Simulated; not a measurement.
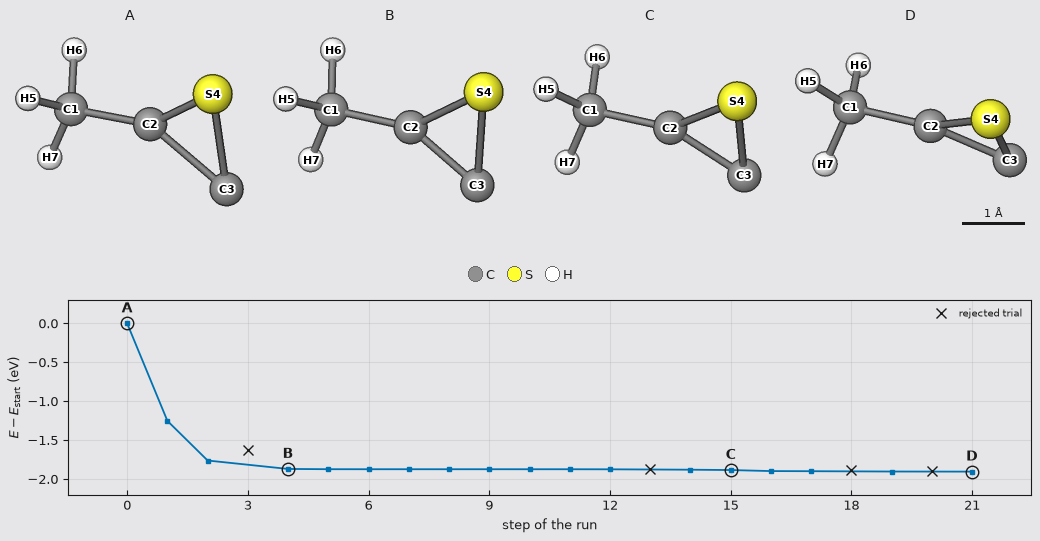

Frames of a relaxation of C₃H₃S (charge +1), marked on the history of the run. Style: ball-and-stick. Shown at a tilt.



These are results of RKS PBE-D4/def2-SVP, not measurements.

Input
```yaml
crystal:
  periodic: [false, false, false]
  atoms:
    - {symbol: C, position_ang: [-0.273905, 0.769301, -0.061779]}
    - {symbol: C, position_ang: [0.202525, -0.585075, 0.044175]}
    - {symbol: C, position_ang: [-0.108351, -2.145594, -0.364420]}
    - {symbol: S, position_ang: [1.222735, -1.445218, 0.553793]}
    - {symbol: H, position_ang: [-0.370705, 1.167498, 0.959838]}
    - {symbol: H, position_ang: [0.530978, 1.368485, -0.514641]}
    - {symbol: H, position_ang: [-1.203277, 0.870594, -0.616967]}
basis:
  gaussian: {orbitals: def2-SVP}
total_charge: 1
hamiltonian: {xc: pbe, dispersion: d4}
relax: {f_tol: 0.03, max_steps: 250}
```

Launched with:
```bash
dft run in.yaml --threads 2 --pin off --events-out ev --progress --plain --max-ram 4352MiB
```

Question: Describe the path.

Answer: The energy falls by 1.903 eV in 17 accepted moves (21 points after the start). Largest force component: 11 eV/Å at the start, 0.029 eV/Å at the end. The line search rejected the trial steps at points 3, 13, 18, 20 of the run, counted from 0. The forces were under the threshold at step 7 (counted from 0), but the run went on from there. The atom that moves furthest after the best rigid fit is S4 (0.62 Å). Largest moves by element: S 0.62 Å, C 0.61 Å, H 0.40 Å. Among the contacts that change: C2–S4 1.428 → 1.677 Å, C2–C3 1.643 → 1.441 Å, C3–S4 1.762 → 1.804 Å, C1–H7 1.087 → 1.118 Å. Among the angles between lasting bonds that change: C2–S4–C3 60.9° → 48.8°, C2–C3–S4 49.5° → 61.0°, H6–C1–H7 111.4° → 103.0°. Among other motions, torsion angles change about C1–C2 by about 55°. From step 0 to 4: S4 moves most (0.22 Å), energy −1.869 eV. From step 4 to 15: C3 moves most (0.29 Å), energy −0.014 eV. From step 15 to 21: S4 moves most (0.32 Å), energy −0.020 eV.

| step | E − E(0), eV | largest force component, eV/Å | note |
| --- | --- | --- | --- |
| 0 | 0.0000 | 11.1992 |  |
| 1 | -1.2515 | 5.1766 |  |
| 2 | -1.7605 | 2.4088 |  |
| 3 | -1.6287 | 1.3632 | rejected |
| 4 | -1.8688 | 0.2610 |  |
| 5 | -1.8720 | 0.0452 |  |
| 6 | -1.8724 | 0.0364 |  |
| 7 | -1.8725 | 0.0044 |  |
| 8 | -1.8725 | 0.0015 |  |
| 9 | -1.8725 | 0.0035 |  |
| 10 | -1.8725 | 0.0583 |  |
| 11 | -1.8726 | 0.1191 |  |
| 12 | -1.8734 | 0.1059 |  |
| 13 | -1.8665 | 0.5995 | rejected |
| 14 | -1.8784 | 0.1085 |  |
| 15 | -1.8829 | 0.2425 |  |
| 16 | -1.8962 | 0.1214 |  |
| 17 | -1.8978 | 0.1383 |  |
| 18 | -1.8789 | 0.5898 | rejected |
| 19 | -1.9018 | 0.0637 |  |
| 20 | -1.9014 | 0.2539 | rejected |
| 21 | -1.9031 | 0.0292 |  |

Time and hardware: a run of the calculation behind this (7 atoms in its input) needed 22 s on 2 threads of Arm Neoverse V1. The host was shared, and the program was a development build.
